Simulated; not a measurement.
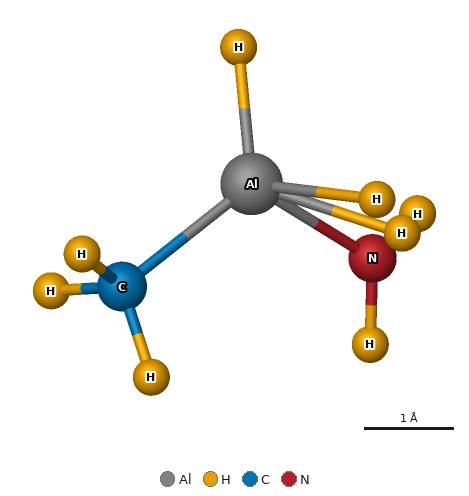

Fig. 1: The structure as given in the input (ball-and-stick view, seen at a tilt). Sticks mark near contacts.

## Run report: CH$_{8}$AlN, molecular dynamics (part 1 of 5)

CH$_{8}$AlN, computed with RHF/def2-SVP.

It belongs to a series of runs on one base structure; here: dynamics from the highest image of the converged band.

The input:
```yaml
crystal:
  periodic: [false, false, false]
  atoms:
    - { symbol: Al, position_ang: [-0.017804, -0.333555, -0.013997] }
    - { symbol: H, position_ang: [-0.314822, -0.027181, 1.766188] }
    - { symbol: H, position_ang: [1.357353, 0.360974, -0.368765] }
    - { symbol: C, position_ang: [-1.694336, -0.05635, -1.003878] }
    - { symbol: H, position_ang: [-2.533558, -0.604497, -0.56445] }
    - { symbol: H, position_ang: [-1.976919, 1.000632, -1.033749] }
    - { symbol: H, position_ang: [-1.598807, -0.388053, -2.043567] }
    - { symbol: "N", position_ang: [0.201855, -2.050879, 0.815272] }
    - { symbol: H, position_ang: [-0.485832, -2.781509, 0.74401] }
    - { symbol: H, position_ang: [1.110292, -2.464462, 0.940953] }
    - { symbol: H, position_ang: [-0.115119, -1.001219, 1.668985] }
basis:
  gaussian: { orbitals: def2-SVP }
hamiltonian:
  xc: hf
md:
  timestep: 0.5
  n_steps: 200
  ensemble: nve
  temperature: 100.0
  initial_velocities: maxwell_boltzmann
  seed: 5366
```

Command:
```bash
dft run input.yaml --threads 1 --pin off --max-ram 2048MiB --backend cpu --events-out ev --progress --plain --runs-dir out
```

What the program printed:
```
Engine: dft, aarch64-unknown-linux-gnu
Functional definition: HF
  exchange = exact_x
  correlation = 0
932 factors; integrals over basis functions are off by at most 3.9e-4 eV
mean field evaluation 1: about -9213.3903 eV, gradient 3.5e1 eV
mean field evaluation 2: about -9213.4347 eV, gradient 3.5e1 eV
mean field evaluation 4: about -9216.4941 eV, gradient 3.0e0 eV
mean field evaluation 8: about -9216.5294 eV, gradient 7.5e-5 eV
mean field -9216.52941595 eV, -338.7012088483 hartree, gradient 1.2e-5 eV, S^2 0.000000; 0 other end points of the search recorded, 0 dependent functions left out
the calculation of the forces begins
reference -9216.52941595 eV, -338.7012088483 hartree; 17, 17 occupied and 69, 69 virtual orbitals, 932 factors
md step     0: t =     0.00 fs  T =   100.0 K  F+E_penalty+E_count = -9216.52941595 eV  E_kin = 0.116334 eV  conserved = -9216.41308196 eV  (32 SCF iters)
these checks for a lower state are left out or cut short: starts, cluster_reference, orbital_swaps, neighbouring_geometries, increment
932 factors; integrals over basis functions are off by at most 4.0e-4 eV
mean field evaluation 16: about -9216.5255 eV, gradient 1.4e-5 eV
mean field -9216.52550521 eV, -338.7010651310 hartree, gradient 1.9e-5 eV, S^2 0.000000; 0 other end points of the search recorded, 0 dependent functions left out
the calculation of the forces begins
reference -9216.52550521 eV, -338.7010651310 hartree; 17, 17 occupied and 69, 69 virtual orbitals, 932 factors
md step     1: t =     0.50 fs  T =    96.7 K  F+E_penalty+E_count = -9216.52550521 eV  E_kin = 0.112497 eV  conserved = -9216.41300845 eV  (25 SCF iters)
[... from here on the SCF iterations and repeated set-up lines of each step are left out, up to the last step ...]
md step     2: t =     1.00 fs  T =    88.5 K  F+E_penalty+E_count = -9216.51570652 eV  E_kin = 0.102913 eV  conserved = -9216.41279360 eV  (25 SCF iters)
md step     3: t =     1.50 fs  T =    78.1 K  F+E_penalty+E_count = -9216.50338499 eV  E_kin = 0.090850 eV  conserved = -9216.41253460 eV  (25 SCF iters)
md step     4: t =     2.00 fs  T =    68.9 K  F+E_penalty+E_count = -9216.49256049 eV  E_kin = 0.080201 eV  conserved = -9216.41235900 eV  (24 SCF iters)
md step     5: t =     2.50 fs  T =    63.3 K  F+E_penalty+E_count = -9216.48595993 eV  E_kin = 0.073610 eV  conserved = -9216.41234970 eV  (24 SCF iters)
md step     6: t =     3.00 fs  T =    61.3 K  F+E_penalty+E_count = -9216.48376020 eV  E_kin = 0.071268 eV  conserved = -9216.41249247 eV  (25 SCF iters)
md step     7: t =     3.50 fs  T =    61.1 K  F+E_penalty+E_count = -9216.48379500 eV  E_kin = 0.071106 eV  conserved = -9216.41268940 eV  (25 SCF iters)
md step     8: t =     4.00 fs  T =    60.3 K  F+E_penalty+E_count = -9216.48303210 eV  E_kin = 0.070207 eV  conserved = -9216.41282527 eV  (25 SCF iters)
md step     9: t =     4.50 fs  T =    57.2 K  F+E_penalty+E_count = -9216.47934160 eV  E_kin = 0.066510 eV  conserved = -9216.41283185 eV  (25 SCF iters)
md step    10: t =     5.00 fs  T =    51.5 K  F+E_penalty+E_count = -9216.47257285 eV  E_kin = 0.059861 eV  conserved = -9216.41271200 eV  (25 SCF iters)
md step    11: t =     5.50 fs  T =    44.7 K  F+E_penalty+E_count = -9216.46455271 eV  E_kin = 0.052032 eV  conserved = -9216.41252049 eV  (25 SCF iters)
md step    12: t =     6.00 fs  T =    39.5 K  F+E_penalty+E_count = -9216.45825170 eV  E_kin = 0.045921 eV  conserved = -9216.41233089 eV  (25 SCF iters)
md step    13: t =     6.50 fs  T =    38.2 K  F+E_penalty+E_count = -9216.45663322 eV  E_kin = 0.044428 eV  conserved = -9216.41220481 eV  (25 SCF iters)
md step    14: t =     7.00 fs  T =    42.5 K  F+E_penalty+E_count = -9216.46166991 eV  E_kin = 0.049496 eV  conserved = -9216.41217370 eV  (25 SCF iters)
md step    15: t =     7.50 fs  T =    53.0 K  F+E_penalty+E_count = -9216.47384600 eV  E_kin = 0.061618 eV  conserved = -9216.41222786 eV  (26 SCF iters)
md step    16: t =     8.00 fs  T =    68.8 K  F+E_penalty+E_count = -9216.49231904 eV  E_kin = 0.080004 eV  conserved = -9216.41231494 eV  (26 SCF iters)
md step    17: t =     8.50 fs  T =    88.9 K  F+E_penalty+E_count = -9216.51576448 eV  E_kin = 0.103415 eV  conserved = -9216.41234976 eV  (25 SCF iters)
md step    18: t =     9.00 fs  T =   113.0 K  F+E_penalty+E_count = -9216.54372747 eV  E_kin = 0.131486 eV  conserved = -9216.41224167 eV  (30 SCF iters)
md step    19: t =     9.50 fs  T =   142.8 K  F+E_penalty+E_count = -9216.57803662 eV  E_kin = 0.166097 eV  conserved = -9216.41193924 eV  (30 SCF iters)
md step    20: t =    10.00 fs  T =   182.3 K  F+E_penalty+E_count = -9216.62359608 eV  E_kin = 0.212119 eV  conserved = -9216.41147723 eV  (30 SCF iters)
md step    21: t =    10.50 fs  T =   238.0 K  F+E_penalty+E_count = -9216.68786924 eV  E_kin = 0.276865 eV  conserved = -9216.41100444 eV  (30 SCF iters)
md step    22: t =    11.00 fs  T =   316.2 K  F+E_penalty+E_count = -9216.77868566 eV  E_kin = 0.367903 eV  conserved = -9216.41078235 eV  (30 SCF iters)
md step    23: t =    11.50 fs  T =   420.6 K  F+E_penalty+E_count = -9216.90043929 eV  E_kin = 0.489266 eV  conserved = -9216.41117334 eV  (30 SCF iters)
md step    24: t =    12.00 fs  T =   547.0 K  F+E_penalty+E_count = -9217.04894879 eV  E_kin = 0.636340 eV  conserved = -9216.41260831 eV  (33 SCF iters)
md step    25: t =    12.50 fs  T =   679.3 K  F+E_penalty+E_count = -9217.20567304 eV  E_kin = 0.790284 eV  conserved = -9216.41538902 eV  (29 SCF iters)
md step    26: t =    13.00 fs  T =   787.0 K  F+E_penalty+E_count = -9217.33454480 eV  E_kin = 0.915510 eV  conserved = -9216.41903511 eV  (29 SCF iters)
md step    27: t =    13.50 fs  T =   833.6 K  F+E_penalty+E_count = -9217.39100067 eV  E_kin = 0.969755 eV  conserved = -9216.42124547 eV  (29 SCF iters)
md step    28: t =    14.00 fs  T =   806.2 K  F+E_penalty+E_count = -9217.35618052 eV  E_kin = 0.937865 eV  conserved = -9216.41831521 eV  (29 SCF iters)
md step    29: t =    14.50 fs  T =   751.5 K  F+E_penalty+E_count = -9217.28459281 eV  E_kin = 0.874245 eV  conserved = -9216.41034821 eV  (29 SCF iters)
md step    30: t =    15.00 fs  T =   761.7 K  F+E_penalty+E_count = -9217.29218646 eV  E_kin = 0.886080 eV  conserved = -9216.40610653 eV  (29 SCF iters)
md step    31: t =    15.50 fs  T =   880.4 K  F+E_penalty+E_count = -9217.43617728 eV  E_kin = 1.024164 eV  conserved = -9216.41201333 eV  (29 SCF iters)
md step    32: t =    16.00 fs  T =  1043.4 K  F+E_penalty+E_count = -9217.63456313 eV  E_kin = 1.213884 eV  conserved = -9216.42067887 eV  (29 SCF iters)
md step    33: t =    16.50 fs  T =  1149.7 K  F+E_penalty+E_count = -9217.76110197 eV  E_kin = 1.337438 eV  conserved = -9216.42366368 eV  (29 SCF iters)
md step    34: t =    17.00 fs  T =  1153.2 K  F+E_penalty+E_count = -9217.76292663 eV  E_kin = 1.341610 eV  conserved = -9216.42131707 eV  (29 SCF iters)
md step    35: t =    17.50 fs  T =  1073.2 K  F+E_penalty+E_count = -9217.66585423 eV  E_kin = 1.248510 eV  conserved = -9216.41734406 eV  (29 SCF iters)
md step    36: t =    18.00 fs  T =   955.1 K  F+E_penalty+E_count = -9217.52512609 eV  E_kin = 1.111152 eV  conserved = -9216.41397446 eV  (29 SCF iters)
md step    37: t =    18.50 fs  T =   841.7 K  F+E_penalty+E_count = -9217.39094033 eV  E_kin = 0.979180 eV  conserved = -9216.41176043 eV  (29 SCF iters)
md step    38: t =    19.00 fs  T =   762.6 K  F+E_penalty+E_count = -9217.29772611 eV  E_kin = 0.887166 eV  conserved = -9216.41055965 eV  (29 SCF iters)
md step    39: t =    19.50 fs  T =   734.6 K  F+E_penalty+E_count = -9217.26475643 eV  E_kin = 0.854635 eV  conserved = -9216.41012161 eV  (29 SCF iters)
md step    40: t =    20.00 fs  T =   764.2 K  F+E_penalty+E_count = -9217.29926106 eV  E_kin = 0.888979 eV  conserved = -9216.41028178 eV  (30 SCF iters)
md step    41: t =    20.50 fs  T =   849.0 K  F+E_penalty+E_count = -9217.39871162 eV  E_kin = 0.987702 eV  conserved = -9216.41100999 eV  (29 SCF iters)
md step    42: t =    21.00 fs  T =   979.0 K  F+E_penalty+E_count = -9217.55132832 eV  E_kin = 1.138893 eV  conserved = -9216.41243576 eV  (29 SCF iters)
md step    43: t =    21.50 fs  T =  1134.3 K  F+E_penalty+E_count = -9217.73443487 eV  E_kin = 1.319590 eV  conserved = -9216.41484450 eV  (29 SCF iters)
md step    44: t =    22.00 fs  T =  1283.0 K  F+E_penalty+E_count = -9217.91101053 eV  E_kin = 1.492510 eV  conserved = -9216.41850006 eV  (29 SCF iters)
md step    45: t =    22.50 fs  T =  1379.4 K  F+E_penalty+E_count = -9218.02774639 eV  E_kin = 1.604768 eV  conserved = -9216.42297831 eV  (28 SCF iters)
md step    46: t =    23.00 fs  T =  1374.8 K  F+E_penalty+E_count = -9218.02514827 eV  E_kin = 1.599317 eV  conserved = -9216.42583115 eV  (28 SCF iters)
md step    47: t =    23.50 fs  T =  1250.9 K  F+E_penalty+E_count = -9217.87747626 eV  E_kin = 1.455215 eV  conserved = -9216.42226120 eV  (32 SCF iters)
md step    48: t =    24.00 fs  T =  1072.3 K  F+E_penalty+E_count = -9217.65839438 eV  E_kin = 1.247455 eV  conserved = -9216.41093944 eV  (29 SCF iters)
md step    49: t =    24.50 fs  T =   980.0 K  F+E_penalty+E_count = -9217.54298040 eV  E_kin = 1.140084 eV  conserved = -9216.40289687 eV  (29 SCF iters)
md step    50: t =    25.00 fs  T =  1063.3 K  F+E_penalty+E_count = -9217.64623357 eV  E_kin = 1.236927 eV  conserved = -9216.40930656 eV  (29 SCF iters)
md step    51: t =    25.50 fs  T =  1251.2 K  F+E_penalty+E_count = -9217.87686622 eV  E_kin = 1.455538 eV  conserved = -9216.42132835 eV  (29 SCF iters)
md step    52: t =    26.00 fs  T =  1397.5 K  F+E_penalty+E_count = -9218.05204074 eV  E_kin = 1.625742 eV  conserved = -9216.42629905 eV  (29 SCF iters)
md step    53: t =    26.50 fs  T =  1421.8 K  F+E_penalty+E_count = -9218.07802626 eV  E_kin = 1.654049 eV  conserved = -9216.42397770 eV  (29 SCF iters)
md step    54: t =    27.00 fs  T =  1334.4 K  F+E_penalty+E_count = -9217.97156381 eV  E_kin = 1.552359 eV  conserved = -9216.41920438 eV  (29 SCF iters)
md step    55: t =    27.50 fs  T =  1187.0 K  F+E_penalty+E_count = -9217.79577730 eV  E_kin = 1.380846 eV  conserved = -9216.41493104 eV  (29 SCF iters)
md step    56: t =    28.00 fs  T =  1032.5 K  F+E_penalty+E_count = -9217.61313873 eV  E_kin = 1.201174 eV  conserved = -9216.41196467 eV  (30 SCF iters)
md step    57: t =    28.50 fs  T =   910.3 K  F+E_penalty+E_count = -9217.46922911 eV  E_kin = 1.058965 eV  conserved = -9216.41026442 eV  (30 SCF iters)
md step    58: t =    29.00 fs  T =   843.6 K  F+E_penalty+E_count = -9217.39099742 eV  E_kin = 0.981366 eV  conserved = -9216.40963117 eV  (30 SCF iters)
md step    59: t =    29.50 fs  T =   841.4 K  F+E_penalty+E_count = -9217.38875418 eV  E_kin = 0.978843 eV  conserved = -9216.40991159 eV  (30 SCF iters)
md step    60: t =    30.00 fs  T =   900.1 K  F+E_penalty+E_count = -9217.45814889 eV  E_kin = 1.047075 eV  conserved = -9216.41107373 eV  (30 SCF iters)
md step    61: t =    30.50 fs  T =  1003.5 K  F+E_penalty+E_count = -9217.58072350 eV  E_kin = 1.167454 eV  conserved = -9216.41326927 eV  (29 SCF iters)
md step    62: t =    31.00 fs  T =  1122.2 K  F+E_penalty+E_count = -9217.72227657 eV  E_kin = 1.305515 eV  conserved = -9216.41676173 eV  (29 SCF iters)
md step    63: t =    31.50 fs  T =  1211.4 K  F+E_penalty+E_count = -9217.83069953 eV  E_kin = 1.409297 eV  conserved = -9216.42140264 eV  (29 SCF iters)
md step    64: t =    32.00 fs  T =  1217.7 K  F+E_penalty+E_count = -9217.84187851 eV  E_kin = 1.416552 eV  conserved = -9216.42532604 eV  (29 SCF iters)
md step    65: t =    32.50 fs  T =  1107.3 K  F+E_penalty+E_count = -9217.71204115 eV  E_kin = 1.288157 eV  conserved = -9216.42388396 eV  (29 SCF iters)
md step    66: t =    33.00 fs  T =   920.3 K  F+E_penalty+E_count = -9217.48439600 eV  E_kin = 1.070628 eV  conserved = -9216.41376787 eV  (29 SCF iters)
md step    67: t =    33.50 fs  T =   788.2 K  F+E_penalty+E_count = -9217.32046345 eV  E_kin = 0.916921 eV  conserved = -9216.40354224 eV  (29 SCF iters)
md step    68: t =    34.00 fs  T =   824.7 K  F+E_penalty+E_count = -9217.36686246 eV  E_kin = 0.959459 eV  conserved = -9216.40740387 eV  (29 SCF iters)
md step    69: t =    34.50 fs  T =   986.8 K  F+E_penalty+E_count = -9217.56812874 eV  E_kin = 1.147989 eV  conserved = -9216.42013977 eV  (32 SCF iters)
md step    70: t =    35.00 fs  T =  1124.2 K  F+E_penalty+E_count = -9217.73451859 eV  E_kin = 1.307782 eV  conserved = -9216.42673683 eV  (29 SCF iters)
md step    71: t =    35.50 fs  T =  1138.7 K  F+E_penalty+E_count = -9217.74947831 eV  E_kin = 1.324752 eV  conserved = -9216.42472654 eV  (29 SCF iters)
md step    72: t =    36.00 fs  T =  1034.8 K  F+E_penalty+E_count = -9217.62321476 eV  E_kin = 1.203847 eV  conserved = -9216.41936822 eV  (29 SCF iters)
md step    73: t =    36.50 fs  T =   869.4 K  F+E_penalty+E_count = -9217.42590625 eV  E_kin = 1.011357 eV  conserved = -9216.41454975 eV  (30 SCF iters)
md step    74: t =    37.00 fs  T =   701.5 K  F+E_penalty+E_count = -9217.22757249 eV  E_kin = 0.816085 eV  conserved = -9216.41148702 eV  (29 SCF iters)
md step    75: t =    37.50 fs  T =   571.8 K  F+E_penalty+E_count = -9217.07522310 eV  E_kin = 0.665176 eV  conserved = -9216.41004698 eV  (30 SCF iters)
md step    76: t =    38.00 fs  T =   500.5 K  F+E_penalty+E_count = -9216.99198500 eV  E_kin = 0.582273 eV  conserved = -9216.40971213 eV  (30 SCF iters)
md step    77: t =    38.50 fs  T =   493.0 K  F+E_penalty+E_count = -9216.98361492 eV  E_kin = 0.573556 eV  conserved = -9216.41005890 eV  (31 SCF iters)
md step    78: t =    39.00 fs  T =   544.6 K  F+E_penalty+E_count = -9217.04451167 eV  E_kin = 0.633530 eV  conserved = -9216.41098217 eV  (31 SCF iters)
md step    79: t =    39.50 fs  T =   641.9 K  F+E_penalty+E_count = -9217.15950059 eV  E_kin = 0.746777 eV  conserved = -9216.41272393 eV  (30 SCF iters)
md step    80: t =    40.00 fs  T =   760.9 K  F+E_penalty+E_count = -9217.30090952 eV  E_kin = 0.885223 eV  conserved = -9216.41568652 eV  (29 SCF iters)
md step    81: t =    40.50 fs  T =   863.2 K  F+E_penalty+E_count = -9217.42412023 eV  E_kin = 1.004244 eV  conserved = -9216.41987573 eV  (29 SCF iters)
md step    82: t =    41.00 fs  T =   899.9 K  F+E_penalty+E_count = -9217.47060057 eV  E_kin = 1.046856 eV  conserved = -9216.42374450 eV  (29 SCF iters)
md step    83: t =    41.50 fs  T =   835.3 K  F+E_penalty+E_count = -9217.39495179 eV  E_kin = 0.971736 eV  conserved = -9216.42321545 eV  (29 SCF iters)
md step    84: t =    42.00 fs  T =   695.7 K  F+E_penalty+E_count = -9217.22418533 eV  E_kin = 0.809319 eV  conserved = -9216.41486632 eV  (29 SCF iters)
md step    85: t =    42.50 fs  T =   592.3 K  F+E_penalty+E_count = -9217.09408917 eV  E_kin = 0.689030 eV  conserved = -9216.40505911 eV  (29 SCF iters)
md step    86: t =    43.00 fs  T =   636.1 K  F+E_penalty+E_count = -9217.14692612 eV  E_kin = 0.740052 eV  conserved = -9216.40687462 eV  (29 SCF iters)
md step    87: t =    43.50 fs  T =   806.5 K  F+E_penalty+E_count = -9217.35645598 eV  E_kin = 0.938288 eV  conserved = -9216.41816749 eV  (29 SCF iters)
md step    88: t =    44.00 fs  T =   971.8 K  F+E_penalty+E_count = -9217.55590670 eV  E_kin = 1.130523 eV  conserved = -9216.42538323 eV  (29 SCF iters)
md step    89: t =    44.50 fs  T =  1030.2 K  F+E_penalty+E_count = -9217.62309427 eV  E_kin = 1.198527 eV  conserved = -9216.42456701 eV  (29 SCF iters)
md step    90: t =    45.00 fs  T =   972.6 K  F+E_penalty+E_count = -9217.55155076 eV  E_kin = 1.131518 eV  conserved = -9216.42003300 eV  (29 SCF iters)
md step    91: t =    45.50 fs  T =   844.8 K  F+E_penalty+E_count = -9217.39849190 eV  E_kin = 0.982804 eV  conserved = -9216.41568815 eV  (33 SCF iters)
md step    92: t =    46.00 fs  T =   699.0 K  F+E_penalty+E_count = -9217.22608580 eV  E_kin = 0.813199 eV  conserved = -9216.41288717 eV  (29 SCF iters)
md step    93: t =    46.50 fs  T =   572.1 K  F+E_penalty+E_count = -9217.07707147 eV  E_kin = 0.665586 eV  conserved = -9216.41148594 eV  (29 SCF iters)
md step    94: t =    47.00 fs  T =   484.0 K  F+E_penalty+E_count = -9216.97399787 eV  E_kin = 0.563077 eV  conserved = -9216.41092084 eV  (31 SCF iters)
md step    95: t =    47.50 fs  T =   443.1 K  F+E_penalty+E_count = -9216.92630775 eV  E_kin = 0.515514 eV  conserved = -9216.41079403 eV  (30 SCF iters)
md step    96: t =    48.00 fs  T =   451.2 K  F+E_penalty+E_count = -9216.93592901 eV  E_kin = 0.524856 eV  conserved = -9216.41107307 eV  (29 SCF iters)
md step    97: t =    48.50 fs  T =   503.6 K  F+E_penalty+E_count = -9216.99789578 eV  E_kin = 0.585844 eV  conserved = -9216.41205187 eV  (29 SCF iters)
md step    98: t =    49.00 fs  T =   586.4 K  F+E_penalty+E_count = -9217.09640886 eV  E_kin = 0.682240 eV  conserved = -9216.41416890 eV  (29 SCF iters)
md step    99: t =    49.50 fs  T =   672.0 K  F+E_penalty+E_count = -9217.19932765 eV  E_kin = 0.781712 eV  conserved = -9216.41761560 eV  (29 SCF iters)
md step   100: t =    50.00 fs  T =   718.7 K  F+E_penalty+E_count = -9217.25760370 eV  E_kin = 0.836105 eV  conserved = -9216.42149895 eV  (29 SCF iters)
md step   101: t =    50.50 fs  T =   687.1 K  F+E_penalty+E_count = -9217.22214986 eV  E_kin = 0.799348 eV  conserved = -9216.42280163 eV  (29 SCF iters)
md step   102: t =    51.00 fs  T =   577.9 K  F+E_penalty+E_count = -9217.08987824 eV  E_kin = 0.672238 eV  conserved = -9216.41764023 eV  (29 SCF iters)
md step   103: t =    51.50 fs  T =   467.7 K  F+E_penalty+E_count = -9216.95225457 eV  E_kin = 0.544079 eV  conserved = -9216.40817587 eV  (29 SCF iters)
md step   104: t =    52.00 fs  T =   468.6 K  F+E_penalty+E_count = -9216.95085227 eV  E_kin = 0.545179 eV  conserved = -9216.40567294 eV  (29 SCF iters)
md step   105: t =    52.50 fs  T =   607.4 K  F+E_penalty+E_count = -9217.12080356 eV  E_kin = 0.706615 eV  conserved = -9216.41418879 eV  (29 SCF iters)
md step   106: t =    53.00 fs  T =   787.0 K  F+E_penalty+E_count = -9217.33849163 eV  E_kin = 0.915582 eV  conserved = -9216.42290974 eV  (29 SCF iters)
md step   107: t =    53.50 fs  T =   895.2 K  F+E_penalty+E_count = -9217.46576586 eV  E_kin = 1.041394 eV  conserved = -9216.42437166 eV  (29 SCF iters)
md step   108: t =    54.00 fs  T =   896.1 K  F+E_penalty+E_count = -9217.46336292 eV  E_kin = 1.042427 eV  conserved = -9216.42093555 eV  (29 SCF iters)
md step   109: t =    54.50 fs  T =   818.9 K  F+E_penalty+E_count = -9217.36959677 eV  E_kin = 0.952692 eV  conserved = -9216.41690456 eV  (29 SCF iters)
md step   110: t =    55.00 fs  T =   709.6 K  F+E_penalty+E_count = -9217.23964858 eV  E_kin = 0.825462 eV  conserved = -9216.41418626 eV  (29 SCF iters)
md step   111: t =    55.50 fs  T =   602.7 K  F+E_penalty+E_count = -9217.11387675 eV  E_kin = 0.701148 eV  conserved = -9216.41272827 eV  (30 SCF iters)
md step   112: t =    56.00 fs  T =   518.7 K  F+E_penalty+E_count = -9217.01530129 eV  E_kin = 0.603402 eV  conserved = -9216.41189922 eV  (31 SCF iters)
md step   113: t =    56.50 fs  T =   469.4 K  F+E_penalty+E_count = -9216.95736954 eV  E_kin = 0.546064 eV  conserved = -9216.41130597 eV  (31 SCF iters)
md step   114: t =    57.00 fs  T =   462.8 K  F+E_penalty+E_count = -9216.94936703 eV  E_kin = 0.538390 eV  conserved = -9216.41097711 eV  (33 SCF iters)
```

The run behind this (11 atoms in its input) took 4.2 min (wall time) on one thread of Arm Neoverse V1, with a peak memory of 0.14 GiB. The host was shared, so the time is rough. The program was a development build.
